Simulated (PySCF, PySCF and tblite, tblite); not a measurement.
**C₄H₈BrFSi: a path driven as ring inversion, and NMR exchange**

How fast is ring inversion in C₄H₈BrFSi (`F[C@@H]1C[SiH2][C@@H](Br)C1`), and when do the exchanging lines merge?

Computed with tblite 0.8.0 (tight binding) and PySCF 2.14.0 (DFT, with response routines of our own); each step states its level. Atoms count from 0 throughout.

## 1. The molecule as given

15 atoms, charge 0, multiplicity 1; geometry from: force field or distance geometry start.

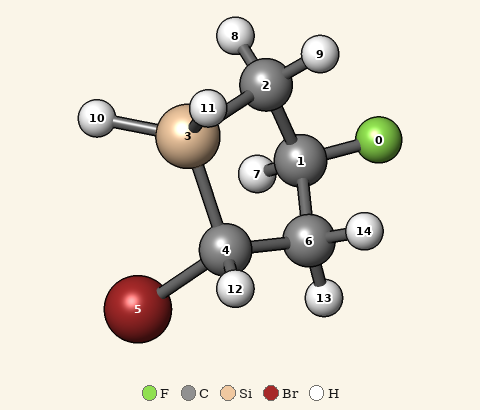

The starting geometry (fluorine green, carbon grey, silicon light orange, bromine red, hydrogen white), atoms numbered.

## 2. GFN2-xTB relaxation, start minimum

The job: settings as JSON, then the geometry in Å.

```
{"job": {"xc": "GFN2-xTB", "basis": "xTB", "kind": "relax"}, "charge": 0, "multiplicity": 1}
F     -2.293400     0.160800    -1.030200
C     -0.961700     0.084000    -0.874300
C     -0.604500    -1.275100    -0.215900
Si     1.045200    -0.971700     0.656400
C      0.940400     0.904800     0.529800
Br     2.204400     1.516800    -0.836100
C     -0.496700     1.210800     0.069500
H     -0.484800     0.179600    -1.847900
H     -0.543400    -2.067600    -0.968700
H     -1.386500    -1.553700     0.512800
H      2.174000    -1.590100    -0.083900
H      0.968300    -1.441900     2.077400
H      1.197000     1.428100     1.457700
H     -0.594600     2.183600    -0.416000
H     -1.168300     1.239600     0.947600
```

Run with:

```bash
$ OMP_NUM_THREADS=1 python ens_run.py task.json out
```

This one command runs the whole study; its stages follow in the order run.

Standard output:

```text
step      E/eV     max force
  0    -630.96024    1.621
  1    -631.03604    0.585
  2    -631.05251    0.235
  3    -631.05963    0.214
  4    -631.06554    0.193
  5    -631.06947    0.156
  6    -631.07286    0.162
  7    -631.07561    0.151
  8    -631.07739    0.088
  9    -631.07835    0.073
 10    -631.07905    0.073
 11    -631.07968    0.063
 12    -631.08026    0.058
 13    -631.08074    0.046
 14    -631.08112    0.051
 15    -631.08144    0.049
 16    -631.08173    0.040
 17    -631.08201    0.037
 18    -631.08231    0.057
 19    -631.08262    0.063
 20    -631.08291    0.046
 21    -631.08317    0.042
 22    -631.08343    0.049
 23    -631.08375    0.074
 24    -631.08411    0.075
 25    -631.08449    0.048
 26    -631.08483    0.041
 27    -631.08518    0.051
 28    -631.08549    0.061
 29    -631.08569    0.037
 30    -631.08577    0.016
 31    -631.08580    0.013
 32    -631.08583    0.021
 33    -631.08587    0.024
 34    -631.08592    0.020
 35    -631.08596    0.016
 36    -631.08599    0.017
 37    -631.08602    0.016
 38    -631.08605    0.016
 39    -631.08608    0.016
 40    -631.08611    0.014
 41    -631.08613    0.015
 42    -631.08616    0.013
 43    -631.08618    0.014
 44    -631.08621    0.013
 45    -631.08624    0.014
 46    -631.08628    0.017
 47    -631.08634    0.021
 48    -631.08640    0.021
 49    -631.08645    0.016
 50    -631.08648    0.012
 51    -631.08651    0.013
 52    -631.08655    0.019
 53    -631.08659    0.019
 54    -631.08663    0.014
 55    -631.08666    0.014
 56    -631.08670    0.018
 57    -631.08674    0.025
 58    -631.08678    0.021
 59    -631.08681    0.014
 60    -631.08683    0.014
 61    -631.08685    0.017
 62    -631.08687    0.020
 63    -631.08689    0.014
 64    -631.08690    0.006
 65    -631.08691    0.005
 66    -631.08691    0.007
 67    -631.08692    0.007
 68    -631.08692    0.004
 69    -631.08692    0.005
 70    -631.08692    0.004
 71    -631.08693    0.005
 72    -631.08693    0.002
```

Relaxing gained 0.127 eV and moved the atoms by 0.09 Å on average (rms).

## 3. Relaxed scan, ring torsion 0 driven

The job: settings as JSON, then the geometry in Å.

```
{"job": {"xc": "GFN2-xTB", "basis": "xTB", "coordinate": [["t", [6, 1, 2, 3], 1.0]], "kind": "drive"}, "charge": 0, "multiplicity": 1}
F     -2.300084     0.186655    -1.077379
C     -0.941364     0.088687    -0.850017
C     -0.600866    -1.273415    -0.249662
Si     1.030322    -1.015166     0.697218
C      0.937480     0.897063     0.511158
Br     2.151948     1.449126    -0.945285
C     -0.498095     1.184925     0.116362
H     -0.465399     0.223738    -1.829180
H     -0.563210    -2.038666    -1.021861
H     -1.405594    -1.550793     0.432645
H      2.210410    -1.560440     0.035731
H      0.942397    -1.381533     2.111585
H      1.250013     1.493656     1.365077
H     -0.626200     2.173972    -0.328651
H     -1.126170     1.130181     1.010345
```

Standard output:

```text
point  coordinate     E/eV
  0    -21.200     -631.06674
  1     -7.300     -631.02875
  2      6.800     -630.99792
  3     20.800     -630.98553
  4     35.000     -630.99280
```

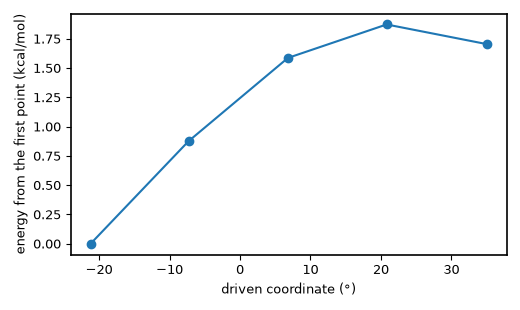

Energy along the scan.

## 4. Nudged elastic band, leg 1

Changed since step 3:

```diff
@@ -1,2 +1,2 @@
-{"job": {"xc": "GFN2-xTB", "basis": "xTB", "coordinate": [["t", [6, 1, 2, 3], 1.0]], "kind": "drive"}, "charge": 0, "multiplicity": 1}
+{"job": {"xc": "GFN2-xTB", "basis": "xTB", "kind": "neb"}, "charge": 0, "multiplicity": 1}
 F     -2.300084     0.186655    -1.077379
```

Standard output:

```text
image   E - E0 / eV
  0       0.0000
  1       0.0344
  2       0.0876
  3       0.1040
  4       0.0873
  5       0.0417
  6       0.0003
```

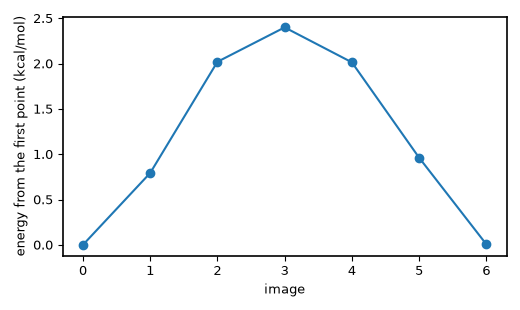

Energy along the band.

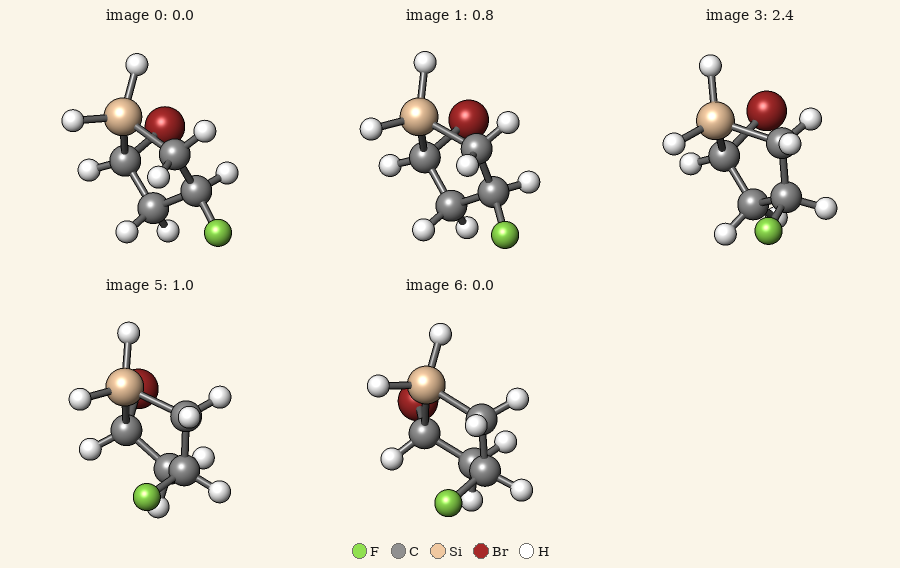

Images along the band, with energies in kcal/mol.

## 5. Saddle search, leg 1

The job: settings as JSON, then the geometry in Å.

```
{"job": {"xc": "GFN2-xTB", "basis": "xTB", "kind": "saddle"}, "charge": 0, "multiplicity": 1}
F     -2.288774    -0.153340     0.212752
C     -1.173399     0.065356    -0.584646
C     -0.335288    -1.212563    -0.587084
Si     0.855095    -1.020111     0.883725
C      0.993113     0.844542     0.457662
Br     2.263914     0.965586    -1.053308
C     -0.397371     1.258649     0.005738
H     -1.578310     0.293216    -1.577609
H      0.228822    -1.266876    -1.518027
H     -0.997582    -2.074863    -0.559661
H      2.122113    -1.724361     0.739146
H      0.229381    -1.189800     2.193758
H      1.394881     1.526042     1.202862
H     -0.364684     2.090592    -0.700441
H     -0.951910     1.597930     0.885133
```

Standard output:

```text
step      E/eV     max force
  0    -630.98289   0.0406
  1    -630.98598   0.0815
  2    -630.98592   0.0236
  3    -630.98704   0.0267
  4    -630.98686   0.0193
  5    -630.98650   0.0718
  6    -630.98671   0.0081
  7    -630.98667   0.0154
  8    -630.98668   0.0014
lowest wavenumbers (cm-1): -39.7 90.6 164.1 222.2 351.7 406.4
```

Point group C1; 1 imaginary mode, 40i cm⁻¹, carried by F0, C6, Si3. Steps downhill from it reached both ends.

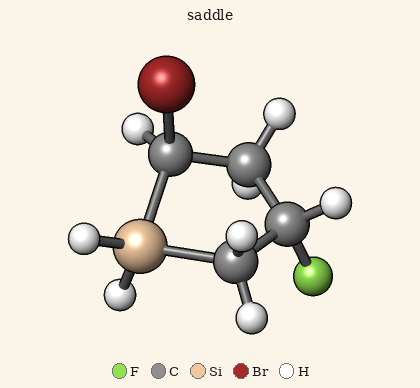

The saddle point.

## 6. Shieldings, start: revPBE/pcSseg-1

The job: settings as JSON, then the geometry in Å.

```
{"job": {"kind": "nmr", "xc": "revPBE", "basis": "pcSseg-1", "pop": false}, "charge": 0, "multiplicity": 1}
F     -2.300084     0.186655    -1.077379
C     -0.941364     0.088687    -0.850017
C     -0.600866    -1.273415    -0.249662
Si     1.030322    -1.015166     0.697218
C      0.937480     0.897063     0.511158
Br     2.151948     1.449126    -0.945285
C     -0.498095     1.184925     0.116362
H     -0.465399     0.223738    -1.829180
H     -0.563210    -2.038666    -1.021861
H     -1.405594    -1.550793     0.432645
H      2.210410    -1.560440     0.035731
H      0.942397    -1.381533     2.111585
H      1.250013     1.493656     1.365077
H     -0.626200     2.173972    -0.328651
H     -1.126170     1.130181     1.010345
```

Standard output:

```text
coarse grid: 59544 points
cycle   1  E = -3119.9737360490  dE = -6.408e-01  |g| = 1.012e+00  |ddm| = 3.612e+00
cycle   2  E = -3119.8463709183  dE =  1.274e-01  |g| = 1.121e+00  |ddm| = 1.516e+00
cycle   3  E = -3120.0399640725  dE = -1.936e-01  |g| = 3.418e-01  |ddm| = 1.277e+00
cycle   4  E = -3120.0622182876  dE = -2.225e-02  |g| = 8.815e-02  |ddm| = 3.750e-01
cycle   5  E = -3120.0639204967  dE = -1.702e-03  |g| = 4.158e-02  |ddm| = 1.205e-01
cycle   6  E = -3120.0643004346  dE = -3.799e-04  |g| = 7.444e-03  |ddm| = 3.897e-02
cycle   7  E = -3120.0643090611  dE = -8.626e-06  |g| = 2.978e-03  |ddm| = 8.766e-03
final grid: 124416 points
cycle   8  E = -3120.0642221577  dE =  6.273e-06  |g| = 6.115e-03  |ddm| = 9.943e-03
cycle   9  E = -3120.0641931226  dE =  2.904e-05  |g| = 1.297e-02  |ddm| = 1.737e-02
cycle  10  E = -3120.0642304676  dE = -3.734e-05  |g| = 9.713e-04  |ddm| = 1.184e-02
cycle  11  E = -3120.0642306782  dE = -2.107e-07  |g| = 1.279e-04  |ddm| = 9.285e-04
cycle  12  E = -3120.0642306822  dE = -3.927e-09  |g| = 2.898e-05  |ddm| = 1.376e-04
cycle  13  E = -3120.0642306823  dE = -1.619e-10  |g| = 2.785e-06  |ddm| = 2.369e-05
converged SCF energy = -3120.0642306823

GIAO shielding tensors (ppm)
atom      isotropic    diamagn.    paramagn.     s11        s22        s33       span
  0 F      359.372     470.685    -111.314    324.352    363.179    390.583     66.231
  1 C       82.181     243.033    -160.851     32.397     72.512    141.635    109.238
  2 C      165.711     252.130     -86.420    141.880    160.011    195.241     53.361
  3 Si     356.076     879.565    -523.489    303.696    358.182    406.351    102.655
  4 C      139.496     251.125    -111.629    107.818    143.926    166.744     58.926
  5 Br    2047.437    3122.789   -1075.353   1291.077   1913.042   2938.191   1647.114
  6 C      132.920     248.775    -115.855    116.113    134.060    148.589     32.477
  7 H       25.880      29.908      -4.028     21.997     26.195     29.446      7.449
  8 H       29.975      29.343       0.632     26.449     26.924     36.551     10.102
  9 H       30.587      30.240       0.346     26.508     28.363     36.889     10.382
 10 H       27.211      28.472      -1.261     23.038     26.432     32.163      9.125
 11 H       26.883      28.686      -1.803     23.668     24.102     32.877      9.209
 12 H       27.956      30.090      -2.135     21.353     27.290     35.224     13.872
 13 H       29.151      30.036      -0.885     24.903     28.729     33.820      8.917
 14 H       29.782      31.042      -1.261     26.336     27.525     35.483      9.147
```

Wall time 1.8 min (1 thread of Intel Xeon at 2.50GHz, shared host); peak memory 0.72 GiB.

Key values: HOMO -6.37 eV, LUMO -1.39 eV; dipole 1.75 D.

[end of part 1 of 2]
